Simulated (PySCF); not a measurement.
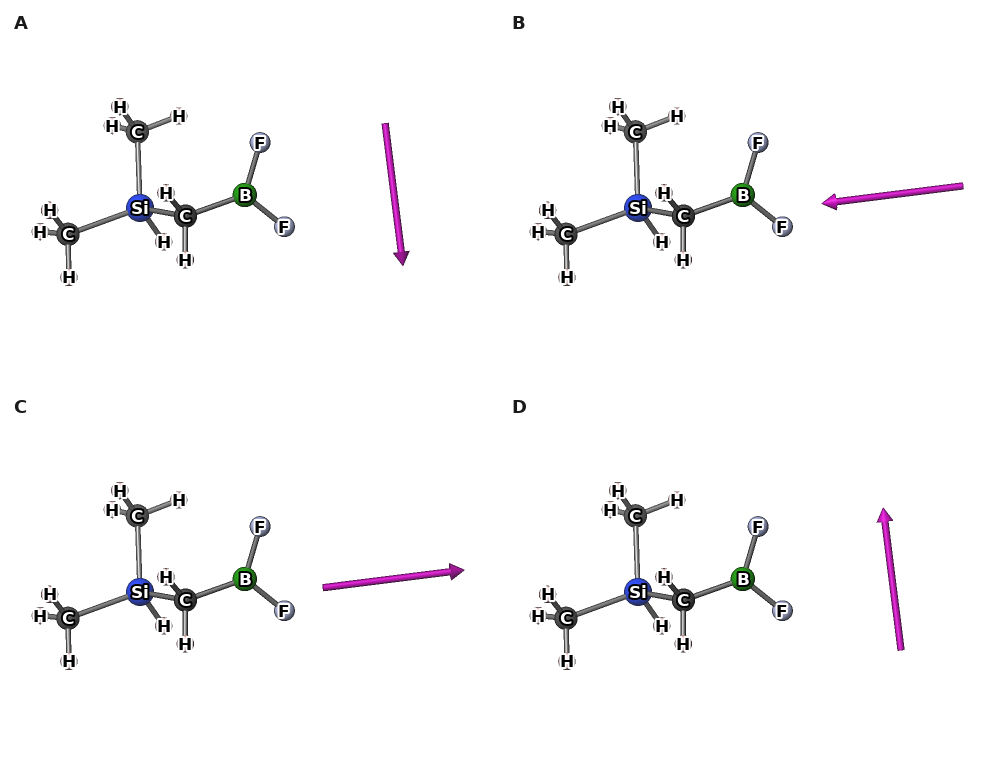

The same molecule four times, each with an arrow. The geometry was computed by an optimisation with GFN2-xTB. No frequency run is at hand to confirm it as a minimum. Level of theory: ωB97X-D/def2-SVPD, gas phase (PySCF 2.14.0).

Which arrow points along the dipole moment, from the negative to the positive end?

Answer. B. The dipole moment is 2.48 D.

The geometry is semi-empirical. Around B, Si such bond lengths and angles can be off by a tenth of an ångström or more and by several degrees, and values that hang on the shape move with them.

Time and hardware: the TDDFT wB97X-D/def2-SVPD run behind this (16 atoms in its input) needed 82 s (wall time) on one thread of Arm Neoverse N1, with a peak memory of 0.92 GiB. The host was shared with other jobs.
